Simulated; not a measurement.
```sh
dft run in.yaml --threads 2 --pin off --events-out ev --progress --plain --max-ram 4352MiB
```

```yaml
crystal:
  periodic: [false, false, false]
  atoms:
    - {symbol: O, position_ang: [-0.372936, 0.864324, -1.430612]}
    - {symbol: C, position_ang: [0.128053, 0.597237, -0.154851]}
    - {symbol: B, position_ang: [1.101823, -0.550067, 0.091449]}
    - {symbol: C, position_ang: [-0.310674, -0.630730, 0.663089]}
    - {symbol: H, position_ang: [-1.275294, 1.183615, -1.335334]}
    - {symbol: H, position_ang: [0.243923, 1.472525, 0.489907]}
    - {symbol: H, position_ang: [2.100811, -1.121494, -0.186122]}
    - {symbol: H, position_ang: [-0.899491, -1.400449, 0.159306]}
    - {symbol: H, position_ang: [-0.627717, -0.461161, 1.685970]}
basis:
  gaussian: {orbitals: def2-TZVPP}
hamiltonian: {xc: {name: r2SCANh}, dispersion: d4}
output: {orbitals: {seedname: orbitals}}
```

What structure does this define?

Formula C₂H₅BO. As SMILES it reads `O[C@@H]1BC1`. Independent rings (smallest set): 1 of 3 members. Among its groups: alcohol, B–H bond. The point group is C1. Coordination, clear cases only: 1 O bent.

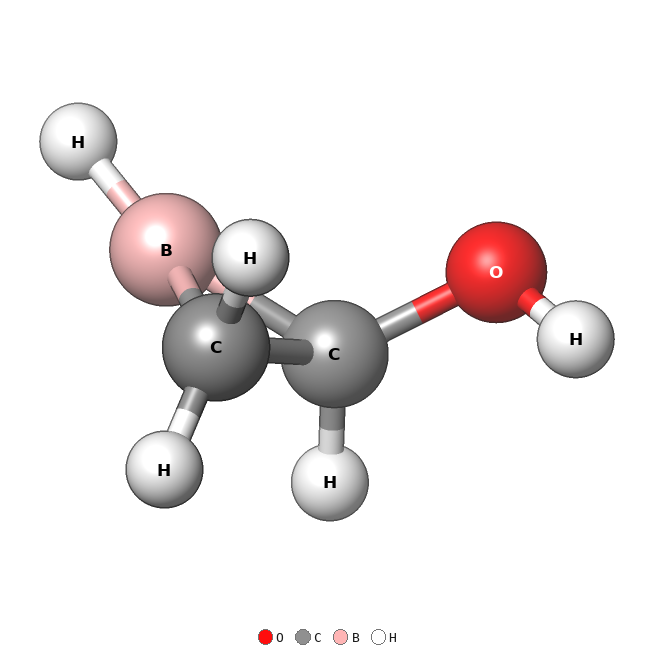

Run time: the r2SCANh-D4/def2-TZVPP single point behind this (9 atoms in its input) took 4.6 s of wall time on 2 threads of Arm Neoverse V1. The host was shared, so the time is rough. The program was a development build.
